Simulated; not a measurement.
# Structure: 1T-GeCl₂ monolayer

1T-GeCl₂ monolayer; a = 3.886 Å in the plane. The atoms were relaxed with PBE with D3(BJ) dispersion.

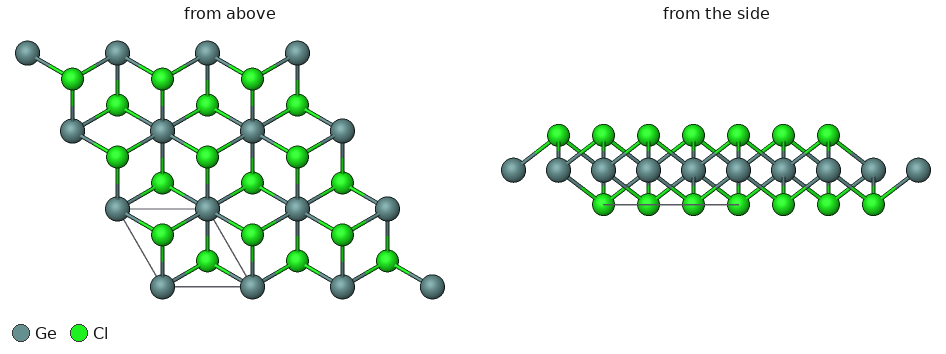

From bottom to top the planes hold Cl, Ge, Cl, and the layer measures 2.99 Å from the lowest to the highest nuclei. Around each Ge lie six Cl, at the corners of an octahedron, 2.69–2.70 Å away. Each Cl has three Ge neighbours, 2.69–2.70 Å away. Seen from above, the upper and lower neighbours of Ge show at different places, turned by about 60°, which tells the octahedron from a prism.

Cost of the run (relaxation of atoms, PBE-D3(BJ), GeCl2, 3 atoms, charge -0.026151, k-mesh 18×18×1, cutoff 420 eV): 28 s of wall time on 4 threads of Arm Neoverse V1, shared host.
